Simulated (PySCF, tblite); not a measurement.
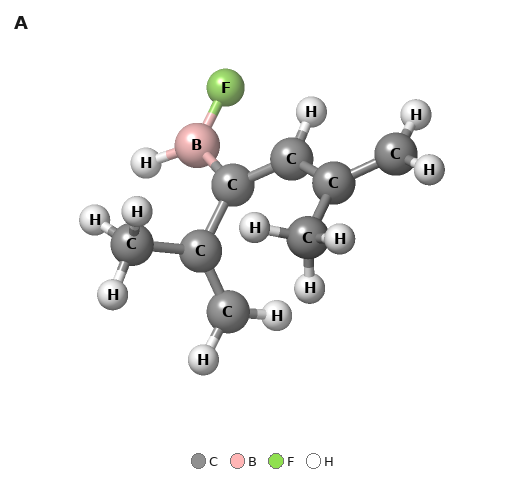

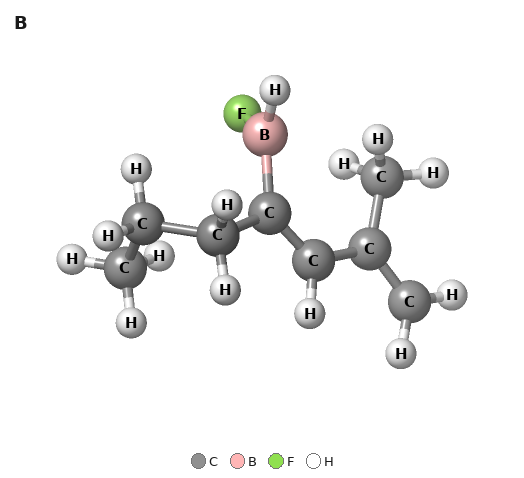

Two related species, optimised with GFN2-xTB; properties computed with PySCF 2.14.0. Both: charge 0, singlet.

Identify both.

Answer. A is C8H12BF (C=C(C)/C=C(/BF)C(=C)C), B is C8H14BF (C=C(C)/C=C(\BF)CCC).

Compare them. With PBE0/pcSseg-1: dipole moment (D), HOMO–LUMO gap (eV), HOMO energy (Kohn–Sham orbital) (eV), shielding of B (ppm), Hirshfeld charge of B (e), IAO charge of B (e). With GFN2-xTB: mean B–C length (Å), mean B–F length (Å), mean B–H length (Å).

| quantity | A | B |
| --- | --- | --- |
| dipole moment (D) | 2.01 | 0.89 |
| HOMO–LUMO gap (eV) | 4.95 | 5.27 |
| HOMO energy (Kohn–Sham orbital) (eV) | −6.88 | −6.58 |
| shielding of B (ppm) | 55.0 | 47.1 |
| Hirshfeld charge of B (e) | 0.21 | 0.22 |
| IAO charge of B (e) | 0.37 | 0.38 |
| mean B–C length (Å) | 1.552 | 1.566 |
| mean B–F length (Å) | 1.324 | 1.320 |
| mean B–H length (Å) | 1.175 | 1.180 |

Each is one conformer, and GFN2-xTB frequency runs at these geometries show minima.

The geometry is semi-empirical. Around B such bond lengths and angles can be off by a tenth of an ångström or more and by several degrees, and values that hang on the shape move with them.

Wall-clock times with 22 to 24 atoms in the input: PBE0/pcSseg-1 NMR shielding in PySCF (2 runs), 2.5 to 3.2 min each. They ran on one thread of Intel Xeon at 2.5 GHz. The hosts were shared with other jobs, which can slow a run.
